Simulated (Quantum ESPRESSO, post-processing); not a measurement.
# SrTiO3 (cubic perovskite type): gap and tunnelling decay against the lattice constant, part 5 of 5

How does squeezing or stretching SrTiO3 (cubic perovskite type) change its quality as a tunnel barrier?

Quantum ESPRESSO 7.5; plane-wave DFT, PBE, GBRV ultrasoft pseudopotentials.

So far. Step 6 (Ground state, a = 3.822 Å): The run needed 12 iterations to bring the estimated error under 1e-09 Ry.

### Step 18. Ground state, a = 4.176 Å

Contents of a8.scf.in:

```
&control
  prefix = 'a8.scf'
  outdir = './out'
  pseudo_dir = './pseudo'
  calculation = 'scf'
  tprnfor = .true.
/
&system
  ibrav = 0
  nat = 5
  ntyp = 3
  ecutwfc = 40
  ecutrho = 200
  occupations = 'fixed'
  nbnd = 24
/
&electrons
  conv_thr = 1e-09
  mixing_beta = 0.6
  electron_maxstep = 120
/
ATOMIC_SPECIES
  Sr  87.6200  sr_pbe_v1.uspp.F.UPF
  O   15.9990  o_pbe_v1.2.uspp.F.UPF
  Ti  47.8670  ti_pbe_v1.4.uspp.F.UPF
CELL_PARAMETERS angstrom
  4.17600000000000 0.00000000000000 0.00000000000000
  0.00000000000000 4.17600000000000 0.00000000000000
  0.00000000000000 0.00000000000000 4.17600000000000
ATOMIC_POSITIONS crystal
  Sr  0.000000000000 0.000000000000 0.000000000000
  O   0.500000000000 0.500000000000 0.000000000000
  Ti  0.500000000000 0.500000000000 0.500000000000
  O   0.500000000000 0.000000000000 0.500000000000
  O   0.000000000000 0.500000000000 0.500000000000
K_POINTS automatic
  6 6 6 0 0 0
```

Run with:

```bash
> OMP_NUM_THREADS=1 mpirun -n 4 pw.x -nk 4 -in a8.scf.in > a8.scf.out
```

The log of the run:

```text
[banner, memory and clock lines left out]
Program PWSCF v.7.5 starts
[...]
Message from routine setup:
[...]
number of electrons       =        40.00
     number of Kohn-Sham states=           24
     kinetic-energy cutoff     =      40.0000  Ry
     charge density cutoff     =     200.0000  Ry
[...]
number of k points=    20
[...]
Dense  grid:    23583 G-vectors     FFT dimensions: (  36,  36,  36)
[...]
negative rho (up, down):  6.710E-02 0.000E+00
     Starting wfcs are   35 randomized atomic wfcs
[...]
negative rho (up, down):  6.571E-02 0.000E+00
[...]
estimated scf accuracy    <       1.03034375 Ry
[...]
negative rho (up, down):  6.523E-02 0.000E+00
[...]
estimated scf accuracy    <      20.00472958 Ry
[...]
negative rho (up, down):  6.635E-02 0.000E+00
[...]
estimated scf accuracy    <       0.31040601 Ry
[...]
negative rho (up, down):  6.722E-02 0.000E+00
[...]
estimated scf accuracy    <       0.15801023 Ry
[...]
negative rho (up, down):  6.750E-02 0.000E+00
[...]
estimated scf accuracy    <       0.03616596 Ry
[...]
negative rho (up, down):  6.753E-02 0.000E+00
[...]
estimated scf accuracy    <       0.00346078 Ry
[...]
negative rho (up, down):  6.756E-02 0.000E+00
[...]
estimated scf accuracy    <       0.00003864 Ry
[...]
negative rho (up, down):  6.757E-02 0.000E+00
[...]
estimated scf accuracy    <       0.00030062 Ry
[...]
negative rho (up, down):  6.757E-02 0.000E+00
[...]
estimated scf accuracy    <       0.00000609 Ry
[...]
negative rho (up, down):  6.757E-02 0.000E+00
[...]
estimated scf accuracy    <       0.00000277 Ry
[...]
negative rho (up, down):  6.758E-02 0.000E+00
[...]
estimated scf accuracy    <       0.00000162 Ry
[...]
negative rho (up, down):  6.758E-02 0.000E+00
[...]
estimated scf accuracy    <       0.00000020 Ry
[...]
negative rho (up, down):  6.758E-02 0.000E+00
[...]
estimated scf accuracy    <       0.00000002 Ry
[...]
negative rho (up, down):  6.758E-02 0.000E+00
[...]
estimated scf accuracy    <          2.9E-09 Ry
[...]
negative rho (up, down):  6.757E-02 0.000E+00
[...]
estimated scf accuracy    <          1.1E-09 Ry
[...]
negative rho (up, down):  6.757E-02 0.000E+00
[...]
highest occupied, lowest unoccupied level (ev):     7.4796    8.9621
!    total energy              =    -286.95009969 Ry
     estimated scf accuracy    <          3.4E-11 Ry
[...]
one-electron contribution =     -97.02438728 Ry
     hartree contribution      =      66.70884044 Ry
     xc contribution           =     -57.91830885 Ry
     ewald contribution        =    -198.71624400 Ry
     convergence has been achieved in  16 iterations
     negative rho (up, down):  6.757E-02 0.000E+00
[...]
Total force =     0.000000     Total SCF correction =     0.000000
[...]
```

The job ended after 9.2 s (4 MPI ranks of Intel Xeon at 2.70GHz, shared host; peak memory 0.34 GiB; 35 s of CPU time).

This step gave:

```
free energy                          : -3904.1550 eV
valence top, on the run's zero       : 7.480 eV
conduction bottom, on the run's zero : 8.962 eV
gap by band count                    : 1.483 eV
```

### Step 19. Complex bands with pwcond.x, a = 4.176 Å

Contents of a8.cbs.in:

```
&inputcond
  outdir = './out'
  prefixl = 'a8.scf'
  band_file = 'a8.cbs'
  ikind = 0
  ewind = 4.0
  epsproj = 1e-05
  nz1 = 7
  energy0 = 4.5
  denergy = -0.1
/
3
  0.00000000 0.00000000 1.00000000
  0.50000000 0.00000000 1.00000000
  0.50000000 0.50000000 1.00000000
56
```

Run with:

```bash
> OMP_NUM_THREADS=1 mpirun -n 4 pwcond.x -in a8.cbs.in > a8.cbs.out
```

The log of the run:

```text
[banner, memory and clock lines left out]
Program PWCOND v.7.5 starts
[citation notice left out]

[...]
./out/a8.scf.save/

[...]
negative rho (up, down):  6.757E-02 0.000E+00
     Reading collected, re-writing distributed wavefunctions

===== INPUT FILE containing the left lead =====

     GEOMETRY:

     lattice parameter (alat)  =       7.8915  a.u.
     the volume                =     491.4486 (a.u.)^3
     the cross section         =      62.2757 (a.u.)^2
     l of the unit cell        =       1.0000 (alat)
[...]
Right moving states:
   k1(2pi/a)   k2(2pi/a)   E-Ef (eV)
   0.1558832  -0.0000000  -0.9000000
   0.1558832  -0.0000000  -0.9000000
 Left moving states:
   k1(2pi/a)   k2(2pi/a)   E-Ef (eV)
  -0.1558831  -0.0000000  -0.9000000
  -0.1558831  -0.0000000  -0.9000000

---  E-Ef =   -1.0000000  k =    0.5000000   0.5000000
---  ie =         56  ik =          3
 Nchannels of the left tip =            2
 Right moving states:
   k1(2pi/a)   k2(2pi/a)   E-Ef (eV)
   0.1311209  -0.0000000  -1.0000000
   0.1311209  -0.0000000  -1.0000000
 Left moving states:
   k1(2pi/a)   k2(2pi/a)   E-Ef (eV)
  -0.1311209  -0.0000000  -1.0000000
  -0.1311209  -0.0000000  -1.0000000

[...]
```

Run time: 3.9 min. Hardware: 4 MPI ranks; peak memory 0.33 GiB.

Numbers from this step:

| Item | Value |
| --- | --- |
| peak of the smallest κ at the zone centre | 0.233 Å⁻¹ |
| peak of the smallest κ at (1/2, 0) | 0.27 Å⁻¹ |
| peak of the smallest κ at (1/2, 1/2) | 0.313 Å⁻¹ |

K across = (0, 0) in the cell's reciprocal vectors; values within 0.0025 1/Å of each other count once, columns are sorted by size at each energy, a dash where no further value was kept. Table of Im kz of the slowest decaying states by energy, zero at the highest filled level of the SCF mesh:

```csv
energy (eV),decay 1 (Å⁻¹),decay 2 (Å⁻¹),decay 3 (Å⁻¹)
-1.000,0.469,0.593,0.908
-0.500,0.322,0.33,0.5
0.000,0.164,0.238,0.431
0.500,0.217,0.256,0.483
1.000,0.213,0.239,0.509
1.500,0.242,0.501,0.519
2.000,0.226,0.476,0.516
2.500,0.184,0.441,0.502
3.000,0.061,0.176,0.394
3.500,0.333,0.343,0.443
4.000,0.252,0.391,0.436
4.500,0.121,0.315,0.347
```

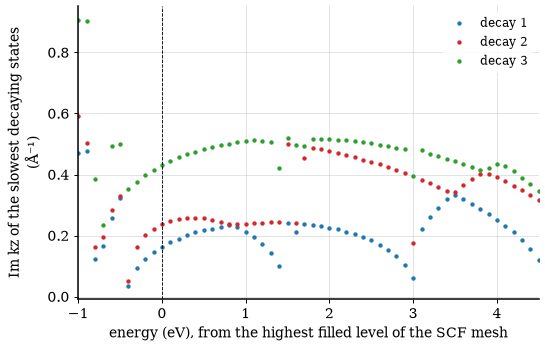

Im kz of the slowest decaying states against energy.

### Step 20. The series side by side

Energy, gap and decay by lattice constant:

| a (Å) | energy over the lowest (eV a cell) | gap on the mesh (eV) | slowest κ at mid-gap (1/Å) | at k across | peak of κ at the zone centre (1/Å) |
| --- | --- | --- | --- | --- | --- |
| 3.704 | 1.277 | 2.16 | 0.249 | the zone centre | 0.250 |
| 3.763 | 0.678 | 2.09 | 0.248 | the zone centre | 0.249 |
| 3.822 | 0.284 | 2.01 | 0.250 | the zone centre | 0.250 |
| 3.881 | 0.066 | 1.92 | 0.248 | the zone centre | 0.250 |
| 3.940 | 0.000 | 1.84 | 0.245 | the zone centre | 0.245 |
| 3.999 | 0.065 | 1.75 | 0.243 | the zone centre | 0.244 |
| 4.058 | 0.241 | 1.66 | 0.239 | the zone centre | 0.243 |
| 4.117 | 0.514 | 1.57 | 0.235 | the zone centre | 0.236 |
| 4.176 | 0.867 | 1.48 | 0.231 | the zone centre | 0.233 |

### Step 21. The arithmetic

Through 10 Å of barrier T ∝ exp(−2κd) is exp(−20 × 0.249) = 0.0069 at a = 3.704 Å and exp(−20 × 0.231) = 0.0099 at 4.176 Å, interfaces aside.

### Step 22. Summary of results

| Item | Value |
| --- | --- |
| lattice constant of least energy | 3.939 Å |
| at a = 3.704 Å: gap, slowest decay at mid-gap | 2.16 eV, 0.249 1/Å |
| at a = 3.763 Å: gap, slowest decay at mid-gap | 2.09 eV, 0.248 1/Å |
| at a = 3.822 Å: gap, slowest decay at mid-gap | 2.01 eV, 0.250 1/Å |
| at a = 3.881 Å: gap, slowest decay at mid-gap | 1.92 eV, 0.248 1/Å |
| at a = 3.940 Å: gap, slowest decay at mid-gap | 1.84 eV, 0.245 1/Å |
| at a = 3.999 Å: gap, slowest decay at mid-gap | 1.75 eV, 0.243 1/Å |
| at a = 4.058 Å: gap, slowest decay at mid-gap | 1.66 eV, 0.239 1/Å |
| at a = 4.117 Å: gap, slowest decay at mid-gap | 1.57 eV, 0.235 1/Å |
| at a = 4.176 Å: gap, slowest decay at mid-gap | 1.48 eV, 0.231 1/Å |

What this shows: At a = 3.940 Å, the point nearest the energy minimum, the gap is 1.84 eV and the slowest state decays with κ = 0.245 1/Å at mid-gap (PBE, GBRV ultrasoft). A third-order Birch-Murnaghan fit puts the least energy at a = 3.939 Å. As the lattice grows from 3.70 to 4.18 Å the gap falls (2.16 to 1.48 eV) and the slowest decay at mid-gap changes direction (0.249 to 0.231 1/Å). Of the three points across the current, the slowest decay belongs to the zone centre throughout. In a two-band model κ at mid-gap is 0.5123 √(m* E_g/4) with m* in electron masses; the values here ask for m* of 0.44 to 0.55, while κ/E_g runs from 0.115 to 0.156 1/(Å eV). κ at mid-gap is interpolated between grid points. Where the gap is indirect this mass is a fitting number, not a band mass. The cubic structure is imposed; its stability was not tested, and many such compounds tilt or take other structures. Only three points across the current were solved, and the gap is that of the SCF mesh. A semilocal gap is too small, and so are decay constants deep inside it. Spin-orbit coupling is left out; depending on the atoms that carry the levels of interest, it can split and shift them by tens to hundreds of meV.

[Logs are printed without paths, hosts, clocks, repeated set-up lines and the standing remarks that a program may print on its own settings, such as how far it seeks lower states.]

[Hosts, paths, dates, database ids (printed as entryN), source tags and the programs' standing remarks are cut or masked in the printed files.]

[Maps of the electrostatic potential energy from the unnamed code leave out the sawtooth potential of an applied field or a dipole correction, so their vacuum need not be flat; planar profiles and work functions include it.]
